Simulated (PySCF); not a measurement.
Single-point calculation, with input and output: NF$_{3}$

- system: NF$_{3}$, multiplicity 3
- method: RPA/STO-6G, UHF (PySCF 2.14.0)

The geometry is that of the parent species in another charge or spin state. The geometry comes from this level: PBE0-D4/def2-TZVP.

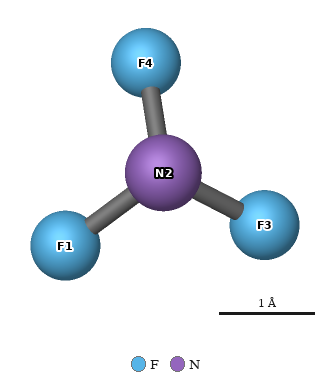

Fig. 1: The structure (ball-and-stick view, seen on its broad side; atoms are numbered from 1 in the order of the input).

## The input (calc.py)
```python
from pyscf import gto
from pyscf.gw.urpa import URPA

mol = gto.Mole()
mol.atom = [
    ('F', (0.614010, 0.000340, 1.066930)),
    ('N', (0.353420, -0.074150, -0.266250)),
    ('F', (-0.636280, -1.006490, -0.312240)),
    ('F', (-0.331150, 1.080310, -0.488440)),
]
mol.verbose = 3
mol.spin = 2
mol.max_memory = 1860
mol.basis = 'sto-6g'
mol.build()

mf = mol.UHF()
mf.conv_tol = 1e-10
mf.kernel()
if not mf.converged:
    mf = mf.newton().run(mf.mo_coeff, mf.mo_occ)

rpa = URPA(mf, frozen=4)
rpa.kernel()
e_exx = mf.e_tot
e_final = e_exx + rpa.e_corr
print(f'total energy: {e_final:.8f} hartree')
```

Run on 1 thread of Arm Neoverse V2, 24 GiB of memory available, shared host.

Run as:
```bash
OMP_NUM_THREADS=1 python calc.py
```

## Log
```
WARN: HOMO 0.245469629430776 >= LUMO -0.322737470477931

converged SCF energy = -350.761755440161  <S^2> = 2.0145657  2S+1 = 3.0096948

WARN: Even tempered Gaussians are generated as DF auxbasis for  N F

E(URPA) = -350.877100944502  E_corr = -0.120010413798273  E_hf = -350.757090530704
total energy: -350.88176585 hartree
```

## Results in brief

```json
{"quantity": "outcome", "value": "converged"}
{"quantity": "total energy", "value": "−350.881766 hartree"}
{"quantity": "SCF energy", "value": "−350.761755 hartree"}
{"quantity": "correlation energy", "value": "−0.120010 hartree"}
{"quantity": "basis functions", "value": "20"}
{"quantity": "⟨S²⟩", "value": "2.015"}
{"quantity": "wall time", "value": "1.2 s"}
{"quantity": "peak memory", "value": "0.12 GiB"}
```
